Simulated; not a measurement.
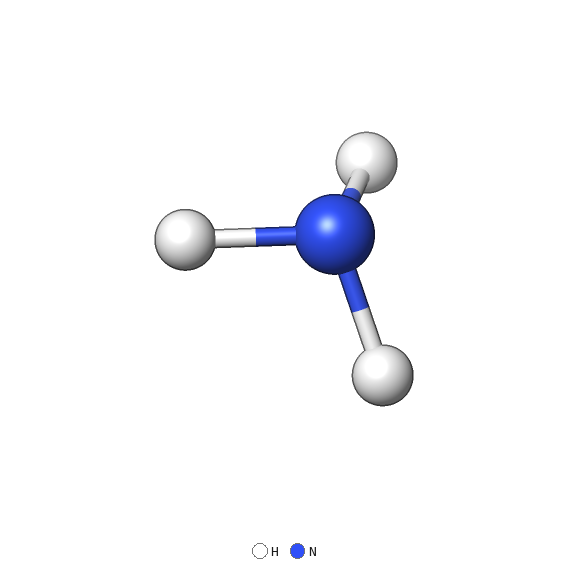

(Drawn from a calculation with the program.)

Rendered structure (ball-and-stick style).

Give the formula.

NH₃, 4 atoms: 1 nitrogen and 3 hydrogen.

Count the bonded pairs by element.

3 N–H. Sticks follow a distance rule.

How many atoms are distinct by symmetry?

2: 3 H, 1 N.

Run time: the PBE0-D4/def2-TZVP relaxation behind this (4 atoms in its input) took 0.65 s of wall time on 4 threads (processor not recorded). The program was a development build.
